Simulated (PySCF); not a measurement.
System: C4H10Cl2O2Zr (Zr(OEt)2Cl2).

The calculation's input:

```
{"job": {"kind": "uv", "xc": "wB97X-D", "basis": "def2-SVPD", "ip": false, "nstates": 10}, "charge": 0, "multiplicity": 1}
Zr    -1.542058    -0.177817    -1.412185
O     -1.849768    -0.017712     0.448423
C     -1.909624     0.135944     1.833698
C     -0.538315     0.034393     2.465103
H     -2.368689     1.114991     2.059604
H     -2.582584    -0.638092     2.243530
H     -0.604982     0.161203     3.556181
H     -0.087064    -0.948240     2.259000
H      0.132272     0.811949     2.068005
O      0.304323    -0.064242    -1.802759
C      1.680937     0.021164    -2.008303
C      2.438956     0.032052    -0.699008
H      1.996015    -0.835087    -2.630885
H      1.894000     0.936861    -2.588160
H      3.522304     0.096658    -0.881269
H      2.140575     0.894049    -0.082896
H      2.238777    -0.886740    -0.126728
Cl    -2.628156     1.628574    -2.490298
Cl    -2.299689    -2.306440    -2.126442
```

Run with:

```sh
OMP_NUM_THREADS=1 python probes_run.py task.json out
```

Geometry: PBE0-D3(BJ)/def2-SVP; core potentials replace the inner electrons of Zr.

All numbers below come from PySCF 2.14.0, wB97X-D/def2-SVPD, SCF density, gas phase, scalar-relativistic core potentials on the heavy atoms.

### Predict the electron density and electron localisation function between the atoms.

C–O (1.39 Å): ρ at the midpoint is about 2.1 e/Å³, with its minimum of 1.7 e/Å³ about 0.5 Å from C; the ELF peaks at about 0.90 between the atoms; a shared but strongly polarised pair.
C–C (1.51 Å): ρ at the midpoint is about 1.7 e/Å³; the ELF peaks at about 0.95 between the atoms (a covalent bond).
Zr–O (1.89 Å): ρ is about 0.95 e/Å³ halfway; the ELF peaks at about 0.80 in the valence shell of O, 0.5 Å from its nucleus, and drops to about 0.20 between the two atoms.
C–H (1.10 Å): the density is about 1.9 e/Å³ at the midpoint; the ELF climbs to about 1 towards the hydrogen, as it does in any bond to H; an ordinary covalent bond to hydrogen.

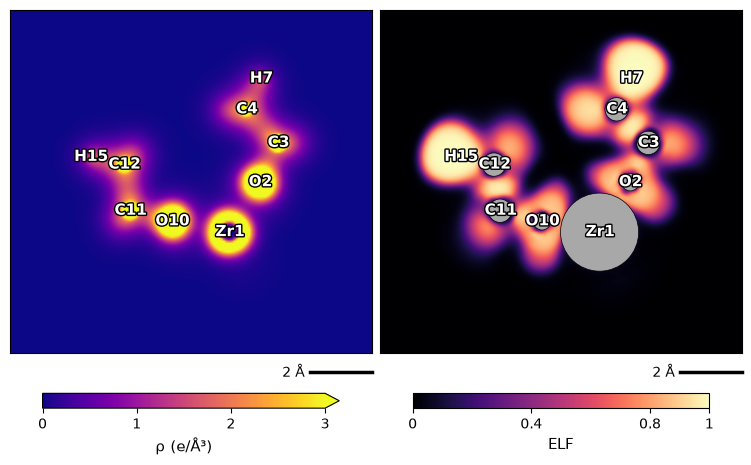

Computed electron density and electron localisation function on the plane of atoms O2, Zr1 and O10, in this order. Grey discs cover the atomic cores in the ELF map. 

The TDDFT wB97X-D/def2-SVPD run behind this (19 atoms in its input) took 2.3 min of wall time on one thread of Arm Neoverse V2, with a peak memory of 1.7 GiB. The host was shared with other jobs.
